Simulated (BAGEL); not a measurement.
# CH3FSi (SMILES F[C][SiH3]) at ROHF/6-31G(d) (density fitting with qzvpp-jkfit, spherical functions)

What is the energy change on altering one bond length of CH3FSi at ROHF/6-31G* (density fitting with qzvpp-jkfit, spherical functions)? 

The results are computed with BAGEL 1.2.2.

3 further runs of the same task are left out: 1 that didn't finish, 2 set aside as unsound or not needed.

## (1) Starting point

CH3FSi has 6 atoms, charge 0, and is taken as a triplet. SMILES: `F[C][SiH3]`. The coordinates come from a GFN2-xTB relaxation.

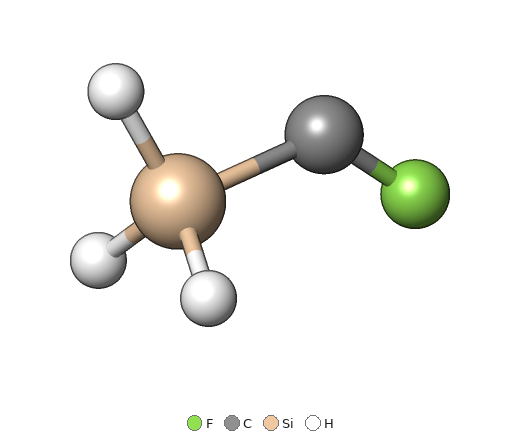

The structure, seen from a chosen angle (fluorine green, carbon grey, silicon light orange, hydrogen white).

## (2) A single-point energy at ROHF/6-31G(d) (density fitting with qzvpp-jkfit, spherical functions)

Contents of input.json:

```json
{ "bagel": [

{
  "title": "molecule",
  "basis": "6-31gs.json",
  "df_basis": "qzvpp-jkfit",
  "angstrom": true,
  "geometry": [
    { "atom": "F", "xyz": [       0.224090,      -1.972460,       1.187430 ] },
    { "atom": "C", "xyz": [       0.716820,      -1.061660,       0.372510 ] },
    { "atom": "Si", "xyz": [      -0.092860,       0.468300,      -0.264490 ] },
    { "atom": "H", "xyz": [      -1.296310,       0.138890,      -1.040580 ] },
    { "atom": "H", "xyz": [       0.933630,       1.077090,      -1.098720 ] },
    { "atom": "H", "xyz": [      -0.485360,       1.349840,       0.843840 ] }
  ]
},

{
  "title": "rohf",
  "nopen": 2
},

{
  "title": "print",
  "file": "orbitals.molden",
  "orbitals": true
}

]}
```

The basis set 6-31G* is read from a file made from the Basis Set Exchange's data (not shown).

Command:

```bash
$ BAGEL_NUM_THREADS=1 BAGEL input.json > input.out
```

Log:

```text
* using 1 threads per process

  ===============================================================
  ===============================================================

  *** Geometry ***

  { "atom" : "F", "xyz" : [      0.423469,     -3.727409,      2.243917 ] },
  { "atom" : "C", "xyz" : [      1.354593,     -2.006247,      0.703942 ] },
  { "atom" : "Si", "xyz" : [     -0.175480,      0.884959,     -0.499814 ] },
  { "atom" : "H", "xyz" : [     -2.449671,      0.262464,     -1.966411 ] },
  { "atom" : "H", "xyz" : [      1.764305,      2.035405,     -2.076280 ] },
  { "atom" : "H", "xyz" : [     -0.917197,      2.550828,      1.594626 ] },

  Number of auxiliary basis functions:      334

  Since a DF basis is specified, we compute 2- and 3-index integrals:
    o Being stored without compression. Storage requirement is 0.007 GB

  Number of basis functions:       52
  Number of electrons      :       32

    * METHOD: MOLECULE                             0.08

  *** Open-shell HF ***

  === Nuclear Repulsion ===
    92.5014363361

      * DIIS with orbital gradients will be used.

  === ROHF iteration (6-31gs.json) ===
      0       -427.72583680          0.03956770           0.03
      1       -427.80843613          0.02551197           0.03
      2       -427.83339361          0.01636191           0.03
      3       -427.84809882          0.00275153           0.03
      4       -427.84977419          0.00088724           0.03
      5       -427.85020500          0.00030245           0.03
      6       -427.85030091          0.00008537           0.03
      7       -427.85033934          0.00003247           0.03
      8       -427.85034511          0.00000919           0.03
      9       -427.85034903          0.00000355           0.03
     10       -427.85034988          0.00000192           0.03
     11       -427.85034991          0.00000042           0.03
     12       -427.85034994          0.00000016           0.03
     13       -427.85034994          0.00000005           0.03
     14       -427.85034993          0.00000002           0.03
     15       -427.85034993          0.00000001           0.03
    * SCF iteration converged.

    * S^2 (ROHF) is 2.0000

    * Permanent dipole moment:
           (    0.038219,    -0.475320,     0.293286) a.u.

    * METHOD: ROHF                                 0.60

    * METHOD: PRINT                                0.01

  ===============================================================
```

It took 0.85 s on 1 thread of Arm Neoverse V2, shared host.

## (3) The distorted shape at the same level

Contents of job.json:

```json
{ "bagel": [

{
  "title": "molecule",
  "basis": "6-31gs.json",
  "df_basis": "qzvpp-jkfit",
  "angstrom": true,
  "geometry": [
    { "atom": "F", "xyz": [    0.585115,   -1.873640,    1.420251 ] },
    { "atom": "C", "xyz": [    1.077845,   -0.962840,    0.605331 ] },
    { "atom": "Si", "xyz": [    0.268165,    0.567120,   -0.031669 ] },
    { "atom": "H", "xyz": [   -1.296310,    0.138890,   -1.040580 ] },
    { "atom": "H", "xyz": [    1.294655,    1.175910,   -0.865899 ] },
    { "atom": "H", "xyz": [   -0.124335,    1.448660,    1.076661 ] }
  ]
},
{ "title": "rohf", "nopen": 2 },
{ "title": "print", "file": "orbitals.molden", "orbitals": true }

]}
```

The basis set 6-31G* is read from a file made from the Basis Set Exchange's data (not shown).

Command:

```bash
$ BAGEL_NUM_THREADS=1 BAGEL job.json > job.out
```

Log:

```text
* using 1 threads per process

  ===============================================================
  ===============================================================

  *** Geometry ***

  { "atom" : "F", "xyz" : [      1.105707,     -3.540666,      2.683885 ] },
  { "atom" : "C", "xyz" : [      2.036832,     -1.819504,      1.143910 ] },
  { "atom" : "Si", "xyz" : [      0.506758,      1.071701,     -0.059846 ] },
  { "atom" : "H", "xyz" : [     -2.449671,      0.262464,     -1.966411 ] },
  { "atom" : "H", "xyz" : [      2.446543,      2.222148,     -1.636312 ] },
  { "atom" : "H", "xyz" : [     -0.234959,      2.737571,      2.034594 ] },

  Number of auxiliary basis functions:      334

  Since a DF basis is specified, we compute 2- and 3-index integrals:
    o Being stored without compression. Storage requirement is 0.007 GB

  Number of basis functions:       52
  Number of electrons      :       32

    * METHOD: MOLECULE                             0.08

  *** Open-shell HF ***

  === Nuclear Repulsion ===
    91.0444478884

      * DIIS with orbital gradients will be used.

  === ROHF iteration (6-31gs.json) ===
      0       -427.68109957          0.03956590           0.03
      1       -427.76366355          0.02612693           0.03
      2       -427.79106887          0.01694205           0.03
      3       -427.80731831          0.00298900           0.03
      4       -427.80961876          0.00101329           0.03
      5       -427.81021870          0.00037961           0.03
      6       -427.81034803          0.00010614           0.03
      7       -427.81039732          0.00003881           0.03
      8       -427.81040498          0.00001080           0.03
      9       -427.81040968          0.00000466           0.03
     10       -427.81041055          0.00000269           0.03
     11       -427.81041066          0.00000098           0.03
     12       -427.81041068          0.00000049           0.03
     13       -427.81041069          0.00000018           0.03
     14       -427.81041068          0.00000008           0.03
     15       -427.81041067          0.00000004           0.03
     16       -427.81041068          0.00000002           0.03
     17       -427.81041068          0.00000001           0.03
    * SCF iteration converged.

    * S^2 (ROHF) is 2.0000

    * Permanent dipole moment:
           (   -0.255062,    -0.525109,     0.090286) a.u.

    * METHOD: ROHF                                 0.67

    * METHOD: PRINT                                0.01

  ===============================================================
```

Run time: 0.93 s. Hardware: 1 thread of Arm Neoverse V2, shared host.

## (4) Results

Level: ROHF/6-31G* (density fitting with qzvpp-jkfit, spherical functions).

| quantity | value |
| --- | --- |
| first shape: total energy | -427.85035 Eh |
| first shape: dipole moment | 1.42 D |
| first shape: ⟨S²⟩ | 2.000 |
| distorted shape: total energy | -427.81041 Eh |
| distorted shape: dipole moment | 1.50 D |
| distorted shape: ⟨S²⟩ | 2.000 |
| energy change with the Si3–H4 bond stretched from 1.469 to 1.910 Å | 1.087 eV |

With the Si3–H4 bond stretched from 1.469 to 1.910 Å the energy rises by 1.09 eV (105 kJ/mol). The first shape isn't relaxed at this level, so the change isn't measured from a minimum.
